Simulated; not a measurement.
**Single-point calculation, with input and output: Al₂Ni₃**

- system: Al₂Ni₃ (5 atoms in the cell)
- method: DFT PBE, scalar-relativistic, plane waves, PAW, spin-polarised

The structure was made by a generator, so it may or may not be a known phase. Figures and captions count atoms from 1; the log counts them from 0 in places.

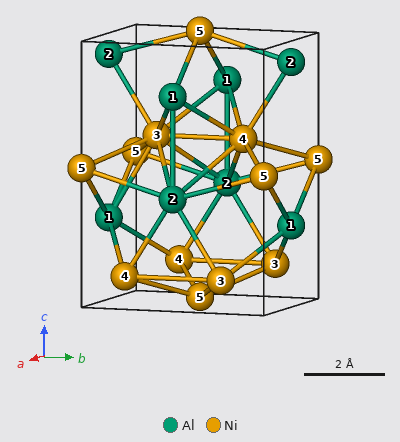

**Figure 1.** The structure as given in the input (ball-and-stick view of the cell 2 times as large as that of the calculation, set on its symmetry axes, seen slightly off an axis; atoms are numbered from 1 in the order of the input).

Input file:
```yaml
crystal:
  lattice:
    - [-1.9319144497, 2.4539884557, 3.3704785646]
    - [1.9319144497, -2.4539884557, 3.3704785646]
    - [1.9319144497, 2.4539884557, -3.3704785646]
  atoms:
    - { symbol: Al, position: [0.3069895257, 0.8069895257, 0.5] }
    - { symbol: Al, position: [0.9211347681, 0.4211347681, 0.5] }
    - { symbol: Ni, position: [0.8873145703, 0.1242616018, 0.7630529685], spin: 2.0 }
    - { symbol: Ni, position: [0.3612086334, 0.1242616018, 0.2369470315], spin: 2.0 }
    - { symbol: Ni, position: [0.5235818819, 0.5235818819, 0.0], spin: 2.0 }
basis:
  ecutwfc: 420
kpoints:
  mp_grid: { grid: [6, 6, 6] }
hamiltonian:
  xc: pbe
scf:
  occupations: { method: gaussian, width: 0.1 }
  lower_state_search: "off"
output:
  forces: true
  stress: true
  eigenvalues: true
  populations: true
magnetization:
  spin_polarized: true
```

Machine: 4 threads of Intel Xeon @ 2.90GHz (Ice Lake), 32 GiB of memory available, shared host.

Launched with:
```bash
dft run input.yaml --threads 4 --pin off --max-ram 8192MiB --backend cpu --events-out ev --progress --plain --runs-dir out
```

Log:
```
Engine: dft, x86_64-unknown-linux-gnu
Pseudopotentials: kind: paw
Pseudopotential: Al, paw, valence charge 3, recommended cutoff 420 eV (normal), Al.paw
Pseudopotential: Ni, paw, valence charge 18, recommended cutoff 420 eV (normal), Ni.paw
Functional definition: PBE
  parameter kappa = 0.804
  parameter beta = 0.06672455060314922
  exchange = pbe_x(kappa = kappa, mu = beta*pi^2/3)
  correlation = pbe_c(beta = beta)
Crystal: 5 atoms, lattice volume = 63.916 Å³
Basis set: ecut = 420 eV, 1245 PW (Γ), exchange–correlation on 64×64×64 points (8 copies of the dense FFT grid, shifted against one another)
Bands: 40, of which v1, the nominal top of the filled ones, is band 30 counted from 1 (29 counted from 0)
Symmetry: 4 space group operations
Space group: Imm2 (ITA 44), of the structure as read, at distance tolerance 4.0e-5 Å
Magnetic group: BNS 44.229 (UNI 327), of the structure as read, at distance tolerance 4.0e-5 Å
k-points: 46 of 216 (time reversal used)
Non-local potential: Al, projectors of the file, l = 0: 2, l = 1: 2, l = 2: 1
Non-local potential: Ni, projectors of the file, l = 0: 3, l = 1: 2, l = 2: 3, l = 3: 1
PAW form: soft (Blöchl's): semilocal exchange-correlation on the pseudo side does not see the compensation charge
PAW one-centre angular grid: Al, 110 points (default); XC on 64 Gauss nodes
PAW one-centre angular grid: Ni, 590 points (default); XC on 64 Gauss nodes
Initial density: superposition of atomic densities (chi_scale 0.1, normalization cell)
Starting moments: Σ|m| = 6 μB on 3 of 5 sites
Initial wavefunctions: pseudopotential atomic-orbital guess
Functional: x = pbe(κ = 0.804, μ = 0.2195149727645171), c = pbe(β = 0.06672455060314922)
SCF iter   1: F=—  HF=-18595.816507 eV  |F-HF|=—  |Δ(HF+E_count)|=         —  Δρ=2.01e-1 (↑9.68e-2 ↓2.01e-1)  dr2=8.48e0  dr2_m=1.27e1  M=1.144 μB ∫|m|=1.691 μB  β_m=0.30  ethr=3.10e-3  ⟨swp⟩=7.3  Hψ=15083  notcnv=0  defer=2
preconditioner: auto → Kerker (q_TF=auto, 2.700 Å⁻¹)  [metal: Δε(μ)=0.023 eV  Ē_g=8.985 eV  σ=0.100 eV  W_gap=0.13  n_scr=16 (ndim 8)  ℏωp=27.9 eV  f_vac=0.000  D(μ)=2.80/eV (n_scr^D=24)]
spin=Collinear: Kerker preconditioning applied to the charge; magnetization (m = ρ↑ − ρ↓) channel mixes plain (no charge-response kernel on spin).
SCF iter   2: F=—  HF=-18595.136955 eV  |F-HF|=—  |Δ(HF+E_count)|=   6.80e-1  Δρ=1.38e-1 (↑1.38e-1 ↓1.12e-1)  dr2=1.20e0  dr2_m=8.93e0  M=1.812 μB ∫|m|=2.398 μB  β_m=0.30  ethr=3.10e-3  ⟨swp⟩=2.8  Hψ=6614  notcnv=0  defer=312
Mixer restart at iter 2: flushing history
spin-set hold released at iteration 2 (the charge has settled, or the pull on large starting moments outlasts its swing): the magnetisation degrees of freedom join the quasi-Newton model from the next iteration; the mixer history was flushed
SCF iter   3: F=—  HF=-18595.500378 eV  |F-HF|=—  |Δ(HF+E_count)|=   3.63e-1  Δρ=1.22e-1 (↑9.32e-2 ↓1.22e-1)  dr2=1.69e0  dr2_m=6.72e0  M=1.282 μB ∫|m|=1.853 μB  β_m=0.65  ethr=1.99e-3  ⟨swp⟩=2.6  Hψ=6154  notcnv=0  defer=307
SCF iter   4: F=—  HF=-18596.613844 eV  |F-HF|=—  |Δ(HF+E_count)|=    1.11e0  Δρ=9.63e-2 (↑9.63e-2 ↓2.65e-2)  dr2=4.61e0  dr2_m=9.72e-1  M=0.932 μB ∫|m|=1.395 μB  β_m=0.71  ethr=1.99e-3  ⟨swp⟩=3.3  Hψ=6920  notcnv=0  defer=307
SCF iter   5: F=—  HF=-18596.416762 eV  |F-HF|=—  |Δ(HF+E_count)|=   1.97e-1  Δρ=5.29e-2 (↑5.29e-2 ↓5.29e-2)  dr2=5.46e0  dr2_m=1.04e-2  M=0.030 μB ∫|m|=0.215 μB  β_m=0.48  ethr=1.99e-3  ⟨swp⟩=2.8  Hψ=7691  notcnv=0  defer=309
SCF iter   6: F=—  HF=-18596.111573 eV  |F-HF|=—  |Δ(HF+E_count)|=   3.05e-1  Δρ=1.47e-2 (↑1.19e-2 ↓1.47e-2)  dr2=2.50e-1  dr2_m=1.62e-2  M=-0.014 μB ∫|m|=0.204 μB  β_m=0.72  ethr=1.99e-3  ⟨swp⟩=2.1  Hψ=5144  notcnv=0  defer=309
SCF iter   7: F=—  HF=-18596.123693 eV  |F-HF|=—  |Δ(HF+E_count)|=   1.21e-2  Δρ=5.48e-3 (↑5.48e-3 ↓5.33e-3)  dr2=4.04e-2  dr2_m=2.16e-3  M=-0.001 μB ∫|m|=0.076 μB  β_m=0.80  ethr=4.17e-4  ⟨swp⟩=2.0  Hψ=4909  notcnv=0  defer=309
SCF iter   8: F=—  HF=-18596.121030 eV  |F-HF|=—  |Δ(HF+E_count)|=   2.66e-3  Δρ=1.85e-3 (↑1.85e-3 ↓1.08e-3)  dr2=3.20e-3  dr2_m=3.44e-4  M=-0.004 μB ∫|m|=0.014 μB  β_m=0.90  ethr=6.73e-5  ⟨swp⟩=2.2  Hψ=4916  notcnv=0  defer=309
SCF iter   9: F=—  HF=-18596.121267 eV  |F-HF|=—  |Δ(HF+E_count)|=   2.37e-4  Δρ=1.53e-3 (↑6.89e-4 ↓1.53e-3)  dr2=2.27e-3  dr2_m=1.42e-4  M=0.004 μB ∫|m|=0.012 μB  β_m=0.89  ethr=5.34e-6  ⟨swp⟩=1.0  Hψ=3368  notcnv=0  defer=309
SCF iter  10: F=—  HF=-18596.120992 eV  |F-HF|=—  |Δ(HF+E_count)|=   2.75e-4  Δρ=5.20e-4 (↑5.20e-4 ↓1.95e-4)  dr2=9.91e-5  dr2_m=5.54e-5  M=0.003 μB ∫|m|=0.007 μB  β_m=0.95  ethr=3.79e-6  ⟨swp⟩=2.4  Hψ=4671  notcnv=0  defer=309
SCF iter  11: F=—  HF=-18596.121000 eV  |F-HF|=—  |Δ(HF+E_count)|=   8.95e-6  Δρ=1.37e-4 (↑1.37e-4 ↓8.35e-5)  dr2=2.31e-5  dr2_m=6.75e-7  M=0.000 μB ∫|m|=0.001 μB  β_m=0.97  ethr=1.65e-7  ⟨swp⟩=1.7  Hψ=4249  notcnv=0  defer=309
SCF iter  12: F=—  HF=-18596.120998 eV  |F-HF|=—  |Δ(HF+E_count)|=   2.34e-6  Δρ=2.70e-5 (↑2.70e-5 ↓2.61e-5)  dr2=1.33e-6  dr2_m=5.68e-8  M=0.000 μB ∫|m|=0.000 μB  β_m=0.99  ethr=3.85e-8  ⟨swp⟩=2.0  Hψ=4668  notcnv=0  defer=309
iter 13 did not close the SCF: its close was put off for a magnetic moment that had not settled (scf_convergence_deferred on its scf_iter line)
SCF iter  13: F=-18596.120998 eV  HF=-18596.120998 eV  |F-HF|=8.51e-8  |Δ(HF+E_count)|=   1.31e-7  Δρ=7.19e-6 (↑7.19e-6 ↓6.34e-6)  dr2=8.02e-8  dr2_m=3.49e-10  M=0.000 μB ∫|m|=0.000 μB  β_m=0.92  ethr=1.67e-10  ⟨swp⟩=8.8  Hψ=18249  notcnv=0
SCF iter  14: F=—  HF=-18596.120998 eV  |F-HF|=—  |Δ(HF+E_count)|=   6.63e-9  Δρ=9.26e-6 (↑8.24e-6 ↓9.26e-6)  dr2=1.48e-7  dr2_m=2.10e-10  M=-0.000 μB ∫|m|=0.000 μB  β_m=0.75  ethr=1.34e-10  ⟨swp⟩=2.0  Hψ=4784  notcnv=0
iter 15 did not close the SCF: its close was put off for a magnetic moment that had not settled (scf_convergence_deferred on its scf_iter line)
SCF iter  15: F=-18596.120998 eV  HF=-18596.120998 eV  |F-HF|=9.56e-9  |Δ(HF+E_count)|=   1.08e-8  Δρ=2.80e-6 (↑2.80e-6 ↓1.69e-6)  dr2=9.91e-9  dr2_m=2.46e-10  M=-0.000 μB ∫|m|=0.000 μB  β_m=0.71  ethr=1.34e-10  ⟨swp⟩=2.3  Hψ=10786  notcnv=0
iter 16 did not close the SCF: its close was put off for a magnetic moment that had not settled (scf_convergence_deferred on its scf_iter line)
SCF iter  16: F=-18596.120998 eV  HF=-18596.120998 eV  |F-HF|=3.17e-10  |Δ(HF+E_count)|=  7.35e-10  Δρ=5.49e-7 (↑5.49e-7 ↓4.19e-7)  dr2=4.87e-10  dr2_m=6.16e-11  M=-0.000 μB ∫|m|=0.000 μB  β_m=0.86  ethr=1.65e-11  ⟨swp⟩=2.0  Hψ=8702  notcnv=0
SCF iter  17: F=-18596.120998 eV  HF=-18596.120998 eV  |F-HF|=5.82e-10  |Δ(HF+E_count)|=  3.64e-12  Δρ=5.90e-7 (↑5.90e-7 ↓4.91e-7)  dr2=6.08e-10  dr2_m=3.56e-12  M=0.000 μB ∫|m|=0.000 μB  ethr=1.00e-12  ⟨swp⟩=1.0  Hψ=7971  notcnv=0
WARN: the starting moments were not kept: the SCF closed with an absolute magnetisation of 2.8e-6 μB, where they sum to 6 μB in size (3 sites). That is at most 0.1 of that sum. Measured as dr2_m measures the in/out step, that magnetisation stands 3.9e-12 eV from none, at or under the dr2_threshold of 1.0e-7 eV: it is no larger than a step whose dr2_m would equal this threshold. The system may hold no moment; this SCF shows only that its start led to no more than that. To try another start: raise the starting moments (crystal.atoms[].spin, magnetization.per_species, magnetization.initial_magnetization, or on a non-collinear deck that types none of these the spinor_matrix: blocks that start its atoms; where the total moment is fixed, keep their sum and leave initial_magnetization as it is; typed ones take the place of any that the run laid by itself, positive ones on a crystal's lanthanoids without a Hubbard term where scf.initial_density.shell_occupations: [] is typed) or, if the notice of its spin-set hold's release reads "site moments contracting" or "site moments show no strong build", lengthen the hold (scf.mixing.spin_hold: { on: { confirm: 4 } }). Each may lead to a state that holds a moment. A second SCF, from the converged charge density, with the starting moments and any scf.initial_density.shell_occupations laid on it anew, would have followed, and was not run: the deck does not ask for one (magnetization.retry_lost_moments is false, the default). To let it run, set magnetization.retry_lost_moments: true and run the deck again, where that key's refused combinations let it; where memory then withholds it, that run's warning says so.
SCF 1 converged in 17 iterations: F = -18596.120998 eV  dr2 = 6.08e-10
  greatest PAW one-centre occupation: 1.001 electrons in one spin orbital (limit 2), on the Ni atom at site 4 (counted from 0), in its partial waves of l = 1
```

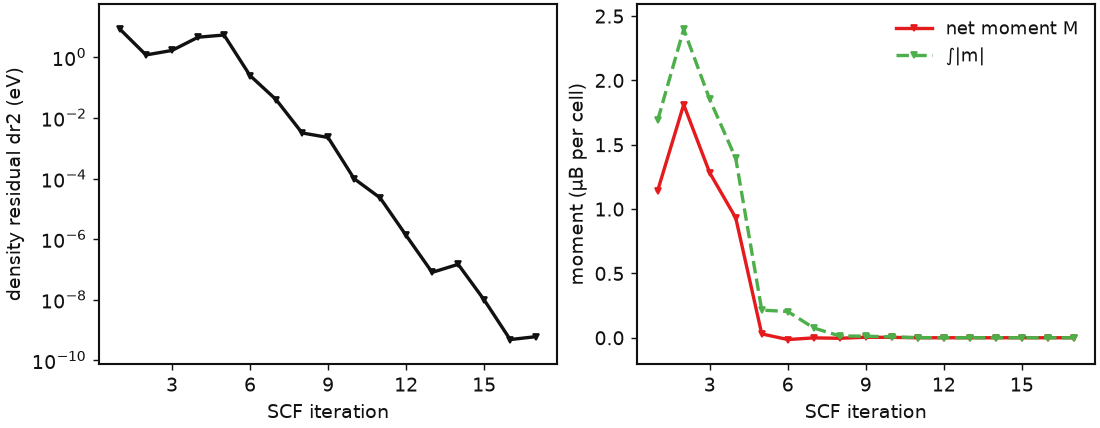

**Figure 2.** Convergence of the self-consistent field: density residual dr2 and magnetic moment against the SCF iteration. The residual comes down, with one marked jump up, by a factor of about 2.5, at step 4. The net moment goes from 1.1 to 0.0 μB per cell, with excursions between 0.0 and 1.8 on the way, and ∫|m| falls to zero.

```
SCF converged after 17 iterations
Magnetization: 0.0000 μB (30.0000 up, 30.0000 down)
Absolute magnetization: 0.0000 μB (∫|ρ↑−ρ↓|, with the PAW one-centre terms)
Spin contamination: 0.0000 ħ² per cell (⟨S²⟩ above its minimum at these occupations)
Per-site moments (μB) at R_I (Å): [(-2.5467151913643642e-8, 0.9988983368333939), (-8.735315669267513e-8, 0.9823797357266161), (6.321969115353897e-7, 0.9594177119583107), (6.321969114202464e-7, 0.9594177119583107), (-1.8099421732185643e-7, 0.998533538036116)]
Free energy (F): -18596.120998 eV
Harris-Foulkes:  -18596.120998 eV  (|F-HF|=5.82e-10)
Internal energy: -18596.112096 eV  (E = F + TS)
E sigma→0 (E₀):  -18596.116547 eV
Entropy (-TS):   -0.008902 eV (-1.780 meV/atom)
Fermi energy:    13.048072 eV
--- Per-component energies (eV) ---
  E_band       = -1069.166928
  E_kinetic    = 901.606612
  E_local      = -13820.566909  (includes V_loc(G=0)·N_el)
  E_nonlocal   = 1929.758519
  E_hartree    = 5950.928912
  E_xc         = -335.988221
  E_vxc        = -388.765766  (∫ρ·V_xc dr)
  E_paw        = -5829.046267  (= ΣΔE_a)
  E_vpaw       = -1593.057832  (= ΣTr[D̂ρ^β])
  E_aug_tail   = 0.001591  (compensation charges beyond the density's cutoff)
  E_ewald      = -7392.806333
  E_smearing   = -0.008902  (= −TS)
  E_closure    = 0.000000  (closes the sum)
  Σ components = -18596.120998   (vs F -18596.120998, Δ=0.00e0)
--- Forces (eV/Å), atoms counted from 1 ---
  atom   1  Al    -0.00000000    -0.00000000    -0.01147938
  atom   2  Al     0.00000000     0.00000000     0.03535666
  atom   3  Ni     0.00000000     0.06054982    -0.00351103
  atom   4  Ni    -0.00000000    -0.06054982    -0.00351103
  atom   5  Ni     0.00000000    -0.00000000    -0.01685389
  max |Σ_I F_I| component: 1.33e-6 eV/Å
--- Stress (GPa, compression-positive) ---
        0.112815      -0.000000      -0.000000
       -0.000000       0.102836       0.000000
       -0.000000       0.000000      -0.381894
  P = ⅓ Tr σ = -0.0554 GPa (-0.554 kbar)
--- Band table (eV; the first three rows and the last of 92) ---
  k-point 0 ↑: bands = ["-89.9972", "-89.9791", "-89.8623", "-50.5351", "-50.4267", "-50.3852", "-50.3637", "-50.3594", "-50.3563", "-50.2961", "-50.2872", "-50.1626", "3.0034", "8.6749", "9.5499", "9.8663", "9.9792", "10.0409", "10.0708", "10.5703", "10.6859", "10.9410", "11.6490", "11.7046", "11.8330", "11.8622", "12.1559", "12.5807", "13.2281", "13.6756", "15.7076", "15.7781", "15.8235", "16.2069", "17.5010", "18.0860", "18.4240", "19.6531", "20.1460", "20.6677"]
  k-point 1 ↑: bands = ["-89.9961", "-89.9800", "-89.8625", "-50.5302", "-50.4182", "-50.3915", "-50.3778", "-50.3596", "-50.3491", "-50.2946", "-50.2895", "-50.1620", "3.4569", "8.5760", "9.2111", "9.7062", "9.8771", "10.1328", "10.4215", "10.5467", "10.6832", "10.8590", "11.3146", "11.6323", "11.8197", "12.0340", "12.0761", "12.4449", "12.8030", "13.4886", "14.5531", "15.2779", "15.7002", "16.8570", "17.1330", "17.6875", "19.1625", "19.9742", "20.8155", "21.6723"]
  k-point 2 ↑: bands = ["-89.9939", "-89.9817", "-89.8630", "-50.5129", "-50.4214", "-50.3982", "-50.3868", "-50.3602", "-50.3512", "-50.2928", "-50.2891", "-50.1607", "4.7594", "8.3886", "8.6556", "9.4467", "9.5327", "10.0188", "10.4931", "10.5615", "10.8175", "10.9125", "11.1123", "11.2405", "11.3786", "11.7503", "12.2220", "12.3067", "12.4063", "12.9586", "13.4784", "13.8236", "14.3021", "18.5722", "18.9465", "19.5383", "20.1166", "21.0266", "22.1788", "23.6092"]
  k-point 45 ↓: bands = ["-89.9971", "-89.9791", "-89.8624", "-50.5348", "-50.4277", "-50.3851", "-50.3636", "-50.3599", "-50.3519", "-50.3003", "-50.2863", "-50.1631", "5.9068", "6.2944", "8.2180", "8.5463", "9.9409", "9.9745", "10.2676", "10.3473", "10.5876", "11.0065", "11.2147", "11.6758", "11.7778", "12.0264", "12.3452", "12.3488", "12.3489", "12.4342", "12.7250", "13.8441", "16.9710", "20.8015", "21.1501", "21.1612", "21.7735", "22.6792", "22.8823", "23.5177"]
--- Löwdin populations: 5 sites ---
  site symbol       q [e]    m [muB]
     0     Al      3.3971    -0.0000
     1     Al      3.3432    -0.0000
     2     Ni     17.5896     0.0000
     3     Ni     17.5896     0.0000
     4     Ni     17.5744    -0.0000
  spilling = 0.008435 (of n_electrons = 60.000000)
```

File populations.tsv:
```
# site	symbol	l	j	q_up	q_dn
# orbitals = lowdin
# n_electrons = 60.000000
# spilling = 0.008435
0	Al	0_3S	-	0.511078	0.511078
0	Al	1_3P	-	1.187482	1.187482
1	Al	0_3S	-	0.524114	0.524114
1	Al	1_3P	-	1.147462	1.147462
2	Ni	0_3S	-	0.992505	0.992505
2	Ni	0_4S	-	0.324372	0.324372
2	Ni	1_3P	-	2.996750	2.996750
2	Ni	2_3D	-	4.481186	4.481185
3	Ni	0_3S	-	0.992505	0.992505
3	Ni	0_4S	-	0.324372	0.324372
3	Ni	1_3P	-	2.996750	2.996750
3	Ni	2_3D	-	4.481186	4.481185
4	Ni	0_3S	-	0.993729	0.993729
4	Ni	0_4S	-	0.325015	0.325015
4	Ni	1_3P	-	2.997162	2.997162
4	Ni	2_3D	-	4.471286	4.471286
```

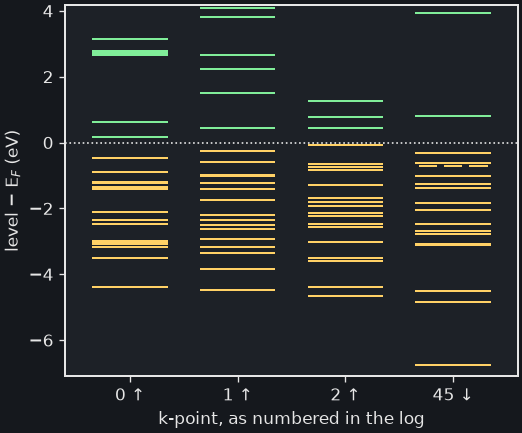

**Figure 3.** Kohn–Sham levels near the Fermi level (dotted) at the few k-points that the log prints; levels within 0.02 eV of each other stand side by side. The system is metallic on the full mesh.

Key numbers:

- outcome: converged
- space group (tolerance 0.01 Å): Imm2 (44)
- electrons treated: 60
- free energy: −18596.1210 eV
- Fermi energy: 13.048 eV
- gap on the k-point mesh: none (metallic)
- net moment of the cell: 0.00 μB
- integrated absolute moment: 0.00 μB
- pressure: −0.06 GPa
- largest force (length of the vector): 0.061 eV/Å
- wall time: 8.7 s (CPU time 32 s)
- peak memory: 0.53 GiB

Warnings of the run: some starting moments were not kept.
